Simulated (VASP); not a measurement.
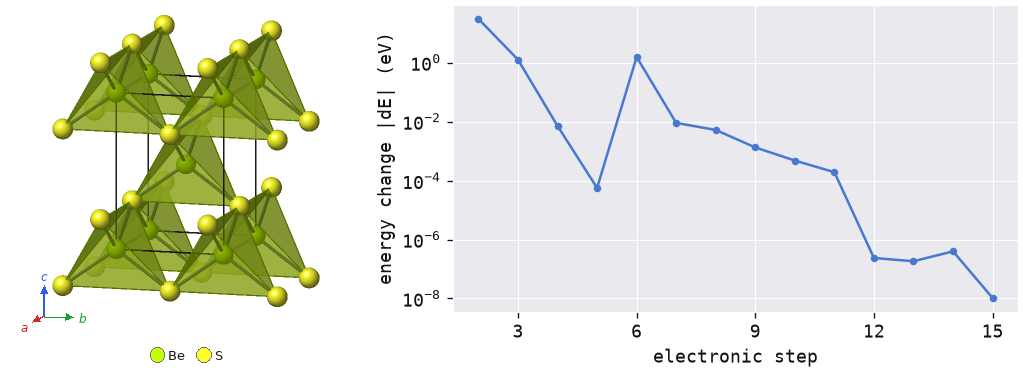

Beside the plot: the structure in its conventional cell.

The plot shows the electronic steps of a calculation: energy change |dE|.

BeS (2 atoms in the cell), run with VASP.

INCAR
```
ENCUT = 520.000000
SIGMA = 0.010000
EDIFF = 1.00e-07
ALGO = Normal
METAGGA = R2SCAN
PREC = Accurate
IBRION = -1
ISIF = 2
ISMEAR = 0
NBANDS = 11
NELM = 120
NSW = 0
LASPH = .TRUE.
LCHARG = .FALSE.
LWAVE = .FALSE.
LREAL = .FALSE.
AMIX = 0.2
BMIX = 0.0001
```

KPOINTS
```
KPOINTS created by Atomic Simulation Environment
0
Gamma
10 10 10
0 0 0
```

POSCAR
```
Be S
 1.0000000000000000
     0.0000000000000000    2.4221346991999999    2.4343062303999998
     2.4221346991999999    0.0000000000000000    2.4343062303999998
     2.4221346991999999    2.4221346991999999    0.0000000000000000
 Be  S
   1   1
Cartesian
  0.0000000000000000  0.0000000000000000  0.0000000000000000
  1.2110673496000000  1.2110673496000000  1.2171531151999999
```

Question: How did this run end?

Answer: Converged, in 15 steps. The energy change falls unevenly and jumps up by a factor of two or more twice on the way down, most sharply at step 6 (by about 4 orders of magnitude). The jump at step 6 comes where the charge density, held fixed for the first 5 steps, starts to be updated.

The VASP run behind this (2 atoms in its input) took 66 s of wall time on one MPI rank of Intel Xeon 6975P-C. The command was `mpirun -np 1 vasp_std`. The host was shared with other jobs, which can slow a run.
